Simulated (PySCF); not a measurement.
## Run report: Si2H4S2O4, geometry relaxation

Si2H4S2O4, SMILES O[Si]1(O)S[Si](O)(O)S1, computed with PBE0-D3(BJ)/def2-SVP geometry optimisation, gas phase (PySCF 2.14.0).

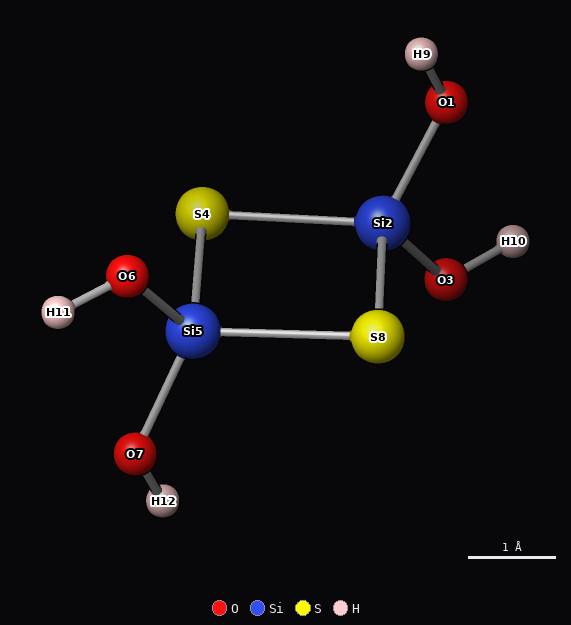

**Figure 1.** The starting structure (ball-and-stick view, seen at a tilt; atoms are numbered from 1 in the order of the input).

### Summary

- outcome: converged
- total energy: −1677.510750 hartree
- dipole moment: 0.04 D
- hardware: 1 CPU thread, shared host
- wall time: 95 s
- peak memory: 0.74 GiB

### Input
```
{"job": {"xc": "PBE0", "basis": "def2-SVP", "d3": "d3bj", "grid": 2, "kind": "geom", "shake": 0.01}, "charge": 0, "multiplicity": 1}
O      2.161944     1.703836    -0.188686
Si     1.384471     0.292252    -0.232671
O      2.470206    -0.825095    -0.590714
S     -0.267752     0.193364    -1.556855
Si    -1.399205    -0.296359     0.230866
O     -2.521259     0.812567     0.592803
O     -2.106082    -1.740795     0.200952
S      0.305407    -0.153933     1.561319
H      1.665636     2.534658     0.042007
H      3.401878    -0.569150    -0.668398
H     -3.446105     0.551552     0.603069
H     -1.610648    -2.530481     0.023308
```

The first line tells a small driver script what to run in PySCF; the rest is the geometry in Å.

Command:
```bash
OMP_NUM_THREADS=1 python <driver script> task.json out
```

### The program's output
```
step   0  E = -1677.50352206  max force = 0.048576
step   1  E = -1677.51000749  max force = 0.015814
step   2  E = -1677.51065454  max force = 0.003487
step   3  E = -1677.51073049  max force = 0.001285
step   4  E = -1677.51074608  max force = 0.000422
step   5  E = -1677.51075021  max force = 0.000301
optimisation converged
```

### Trajectory as extended XYZ (Å, eV, eV/Å), 6 frames, from step=0 to step=5
```
12
Properties=species:S:1:pos:R:3:forces:R:3 step=0 energy=-45647.19589
O     2.1619    1.7038   -0.1887   -0.0398   2.4979   0.3559
Si    1.3845    0.2923   -0.2327   -1.8762  -0.1166   0.5573
O     2.4702   -0.8251   -0.5907    1.6453  -0.9942  -0.4102
S    -0.2677    0.1934   -1.5569   -0.6187  -0.0388  -0.3459
Si   -1.3992   -0.2964    0.2309    2.2028   0.8604  -0.1974
O    -2.5213    0.8126    0.5928   -0.5893   0.4415   0.1395
O    -2.1061   -1.7408    0.2009   -1.1324  -0.5115   0.1054
S     0.3054   -0.1539    1.5613   -0.3155  -0.0892   0.2575
H     1.6656    2.5347    0.0420    0.7545  -1.4218  -0.3691
H     3.4019   -0.5692   -0.6684   -0.4200  -0.0794   0.0561
H    -3.4461    0.5515    0.6031   -0.0223  -0.0547  -0.0085
H    -1.6106   -2.5305    0.0233    0.4115  -0.4937  -0.1407
12
Properties=species:S:1:pos:R:3:forces:R:3 step=1 energy=-45647.37237
O     2.2271    1.6129   -0.0770    0.4405  -0.8132  -0.1629
Si    1.3645    0.2034   -0.1286    0.2405   0.2697  -0.1134
O     2.4898   -0.9477   -0.4605   -0.2996  -0.1479   0.0615
S    -0.2202    0.2509   -1.5729    0.0499  -0.0089   0.0832
Si   -1.3545   -0.1456    0.1915   -0.3168  -0.1580   0.1238
O    -2.5057    0.9819    0.5237    0.1993   0.0945  -0.0417
O    -2.1900   -1.5675    0.1245   -0.0311  -0.0849  -0.0198
S     0.2228   -0.1642    1.6421    0.0162   0.0081  -0.1168
H     1.7566    2.4069    0.1319   -0.4427   0.7465   0.1940
H     3.3931   -0.6324   -0.5241    0.1871   0.1027  -0.0037
H    -3.4117    0.6601    0.5437   -0.0248  -0.0705  -0.0092
H    -1.6935   -2.3696   -0.0689   -0.0184   0.0620   0.0050
12
Properties=species:S:1:pos:R:3:forces:R:3 step=2 energy=-45647.38997
O     2.2425    1.6175   -0.0763   -0.0528   0.0837   0.0424
Si    1.3748    0.2127   -0.1342    0.0202   0.1793  -0.0524
O     2.4885   -0.9510   -0.4551   -0.0133  -0.0451   0.0147
S    -0.2198    0.2441   -1.5673    0.0301  -0.0029   0.0052
Si   -1.3653   -0.1581    0.1930   -0.0376  -0.1332   0.0601
O    -2.4981    0.9858    0.5195    0.0404   0.0512  -0.0197
O    -2.2100   -1.5756    0.1254   -0.0335   0.0365   0.0040
S     0.2256   -0.1660    1.6296   -0.0158  -0.0092  -0.0120
H     1.7651    2.4288    0.1369    0.0635  -0.1538  -0.0392
H     3.3966   -0.6365   -0.5164    0.0009   0.0104   0.0032
H    -3.4053    0.6647    0.5412   -0.0157  -0.0204  -0.0002
H    -1.7162   -2.3774   -0.0711    0.0136   0.0036  -0.0062
12
Properties=species:S:1:pos:R:3:forces:R:3 step=3 energy=-45647.39204
O     2.2495    1.6191   -0.0755   -0.0165   0.0265   0.0173
Si    1.3774    0.2188   -0.1356   -0.0309   0.0661  -0.0311
O     2.4876   -0.9502   -0.4502    0.0299  -0.0214   0.0021
S    -0.2184    0.2395   -1.5663    0.0184  -0.0005  -0.0045
Si   -1.3676   -0.1645    0.1939    0.0318  -0.0655   0.0278
O    -2.4923    0.9885    0.5152   -0.0139   0.0275  -0.0090
O    -2.2210   -1.5763    0.1259   -0.0149   0.0325   0.0056
S     0.2261   -0.1677    1.6266   -0.0176  -0.0069   0.0084
H     1.7711    2.4278    0.1362    0.0208  -0.0444  -0.0152
H     3.3964   -0.6360   -0.5104   -0.0159  -0.0058   0.0025
H    -3.4007    0.6693    0.5383   -0.0006  -0.0004   0.0016
H    -1.7296   -2.3790   -0.0728    0.0094  -0.0076  -0.0055
12
Properties=species:S:1:pos:R:3:forces:R:3 step=4 energy=-45647.39246
O     2.2515    1.6185   -0.0744   -0.0001  -0.0008   0.0055
Si    1.3777    0.2199   -0.1358   -0.0195   0.0012  -0.0161
O     2.4877   -0.9516   -0.4457    0.0116  -0.0060   0.0015
S    -0.2160    0.2343   -1.5672    0.0078  -0.0009   0.0001
Si   -1.3668   -0.1673    0.1943    0.0217  -0.0077   0.0100
O    -2.4868    0.9926    0.5106   -0.0133   0.0086  -0.0057
O    -2.2278   -1.5738    0.1261    0.0010   0.0044   0.0023
S     0.2256   -0.1701    1.6266   -0.0096  -0.0025   0.0054
H     1.7725    2.4263    0.1345    0.0003   0.0055  -0.0040
H     3.3964   -0.6377   -0.5050   -0.0019  -0.0034   0.0014
H    -3.3962    0.6764    0.5353    0.0035   0.0033   0.0011
H    -1.7394   -2.3783   -0.0741   -0.0013  -0.0016  -0.0014
12
Properties=species:S:1:pos:R:3:forces:R:3 step=5 energy=-45647.39258
O     2.2515    1.6167   -0.0735    0.0020  -0.0056   0.0023
Si    1.3778    0.2181   -0.1354   -0.0020  -0.0155  -0.0057
O     2.4886   -0.9540   -0.4420   -0.0001   0.0033   0.0024
S    -0.2137    0.2299   -1.5680    0.0018  -0.0013   0.0011
Si   -1.3659   -0.1673    0.1940    0.0039   0.0114   0.0020
O    -2.4830    0.9970    0.5067   -0.0031  -0.0005  -0.0052
O    -2.2317   -1.5708    0.1263    0.0043  -0.0044   0.0015
S     0.2246   -0.1717    1.6271   -0.0024  -0.0004   0.0018
H     1.7720    2.4250    0.1323   -0.0030   0.0110  -0.0025
H     3.3973   -0.6403   -0.5007    0.0013  -0.0016   0.0015
H    -3.3932    0.6833    0.5329    0.0013   0.0021   0.0004
H    -1.7460   -2.3769   -0.0745   -0.0039   0.0015   0.0004
```

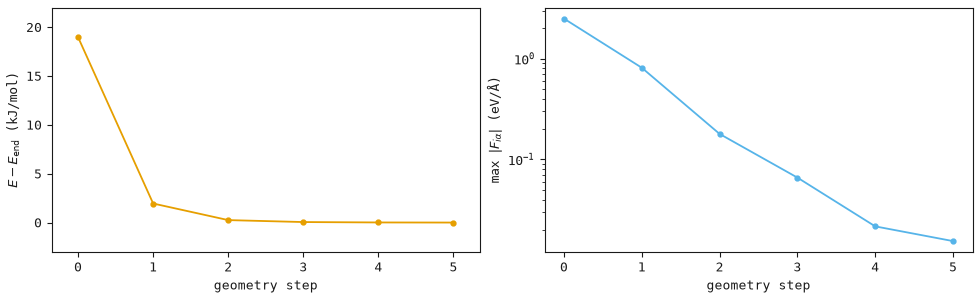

**Figure 2.** Progress of the relaxation, step by step (steps are counted from 0).

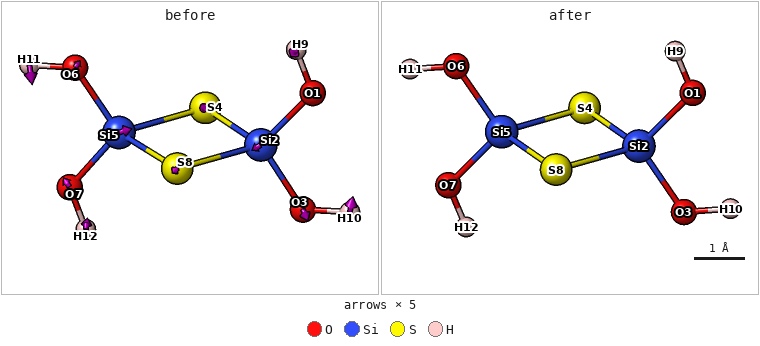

**Figure 3.** Before (left) and after (right) the relaxation, at one scale (ball-and-stick view, seen at a tilt). The pink arrows give the displacements, magnified 5 times. After 5 geometry steps the energy has fallen by 19.0 kJ/mol. The largest force component goes from 2.5 to 0.015 eV/Å. The largest move after the best rigid fit is that of H11, 0.087 Å. By element the largest moves are H 0.087 Å, Si 0.060 Å, O 0.059 Å, S 0.040 Å. Among the contacts that change: Si2–O3 1.599 → 1.644 Å, O1–Si2 1.612 → 1.650 Å, O1–H9 0.995 → 0.962 Å, S4–Si5 2.172 → 2.143 Å. Among the angles that change: Si2–O3–H10 119.1° → 114.6°, Si5–O7–H12 121.4° → 117.1°, S4–Si5–S8 94.6° → 98.7°. (Atoms are counted from 1 in the order of the input.)

Hardware: one thread of Arm Neoverse V1. The machine was shared with other jobs.
